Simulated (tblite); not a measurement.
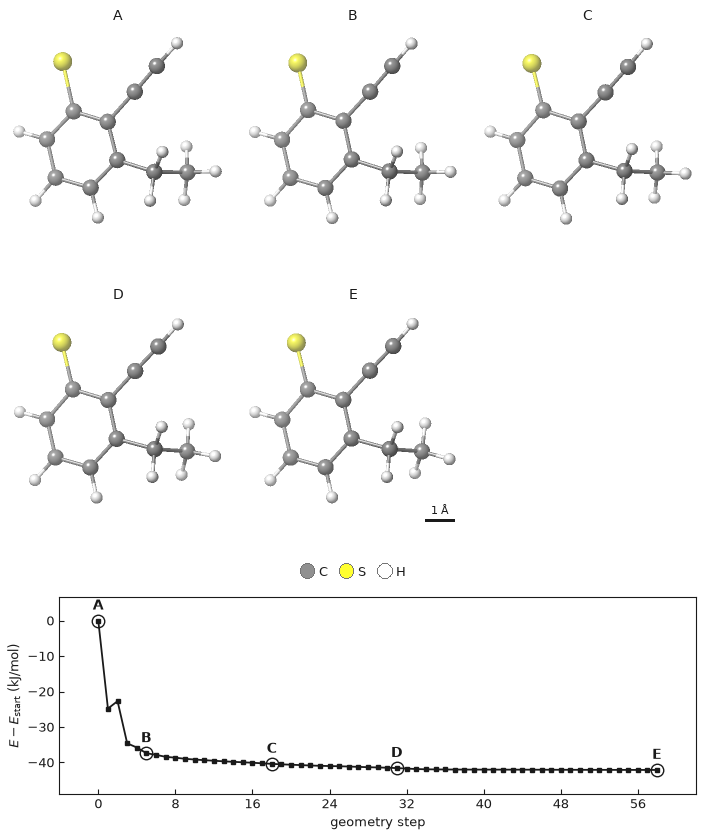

Frames of a relaxation of C$_{10}$H$_{9}$S (charge −1), marked on the history of the run. A ball-and-stick model, seen at a tilt.

Method: GFN2-xTB geometry optimisation, gas phase in tblite 0.8.0. 

**What happens along the run?**

The energy falls by 42.1 kJ/mol in 58 geometry steps. The atom that moves furthest after the best rigid fit is an H atom (0.33 Å). Largest moves by element: H 0.33 Å, S 0.10 Å, C 0.08 Å. Among the contacts that change: C–S 1.798 → 1.699 Å, C–C 1.359 → 1.423 Å, C–H 1.140 → 1.088 Å, C–H 1.085 → 1.049 Å. Bond angles that change, for instance: C–C–H 105.5° → 110.2°, C–C–C 123.6° → 120.0°, C–C–H 121.3° → 117.7°. Groups turn about C–C by about 20°. Cost: 0.43 s on 1 thread of Arm Neoverse V2 (shared host). From step 0 to 5: an H atom moves most (0.06 Å), energy −37.4 kJ/mol. From step 5 to 18: an H atom moves most (0.11 Å), energy −3.00 kJ/mol. From step 18 to 31: an H atom moves most (0.13 Å), energy −1.19 kJ/mol. From step 31 to 58: an H atom moves most (0.11 Å), energy −0.52 kJ/mol.
